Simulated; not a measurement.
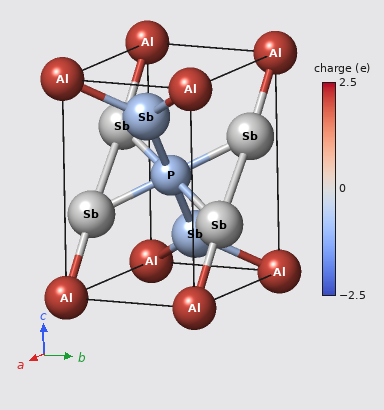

Ball-and-stick representation of a periodic structure, projected slightly off an axis. The wireframe shows the simulation cell. The atoms of this AlSb4P cell are coloured by their Bader charge.

Method used: DFT, PAW plane waves, HSE06. It ran with plane waves up to 420 eV, Brillouin-zone sampling on a 2×4×2 mesh, Fermi-Dirac smearing of 0.1 eV, no spin polarisation. The pressure of the cell is 99 GPa.

### What charges do the elements carry?

Most positive: Al; most negative: P. Charges: about Al +2.1 e; Sb -0.7 to 0.0 e; P -0.7 e.

The geometry is that of a generated cell, made by putting these elements into a known structure type (the compound may or may not exist in this form), without relaxation. It went into a calculation with the program.

At this level of theory the cell isn't at rest (compressed, at 99 GPa and force components up to 7.5 eV/Å), so its distances can differ from those at equilibrium, the more so the softer the solid.

Run time: the run behind this (6 atoms in its input) took 99 s on 2 threads (processor not recorded). The program was a development build.
